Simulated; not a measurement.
# Electron bands of 1T-PbCl₂ monolayer

1T-PbCl₂ monolayer, with a = 4.328 Å in the plane. The plot shows bands calculated with the PBE functional (a plane-wave cutoff of 420 eV and 18 × 18 × 1 k-points). Zero is the top of the valence band.

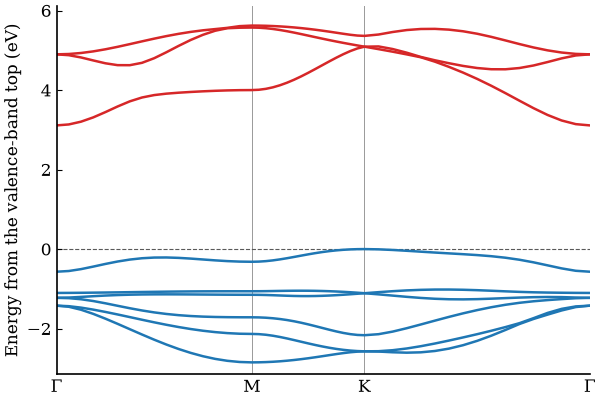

## Questions

1. Where on the path is the highest filled state?
2. Where is the bottom of the conduction band?
3. Is the gap on this path direct, and how large is it?

## Answers

1. At K.
2. At Γ.
3. Indirect, 3.11 eV; the smallest vertical gap is 3.68 eV.

Gaps from PBE tend to fall short of measured ones, often by a third or more. Spin–orbit coupling is left out.

Run time: 21 s on 2 threads of Arm Neoverse V1, shared host (SCF, bands and DOS, PBE-D3(BJ), PbCl2, 3 atoms, k-mesh 18×18×1, cutoff 420 eV).
